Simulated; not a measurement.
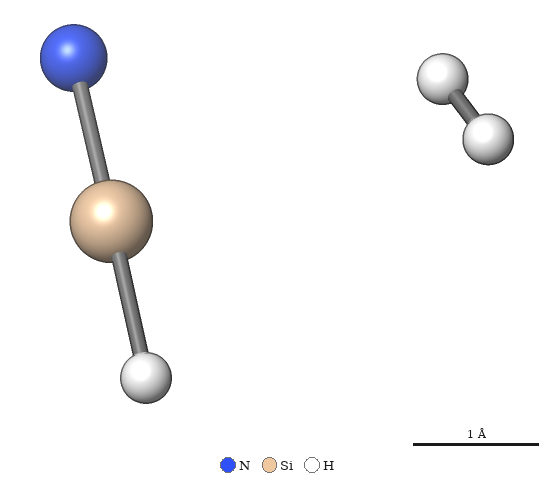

Every bond is drawn as one stick, whatever its order.

The computed structure is the end point of a PBE0-D4/def2-TZVP optimisation. No frequency run is at hand to confirm it as a minimum.

> Which formula does it have?

H3NSi, 5 atoms: 3 hydrogen, 1 nitrogen and 1 silicon. Judged by distances it falls into 2 fragments: HNSi, H2.

> How many bonds of each kind are drawn?

1 N–Si, 1 H–H, 1 Si–H. Sticks follow a distance rule.

Run time: the PBE0-D4/def2-TZVP run behind this (5 atoms in its input) took 6 s of wall time on 2 threads of Arm Neoverse V2. The host was shared with other jobs. The program was a development build.
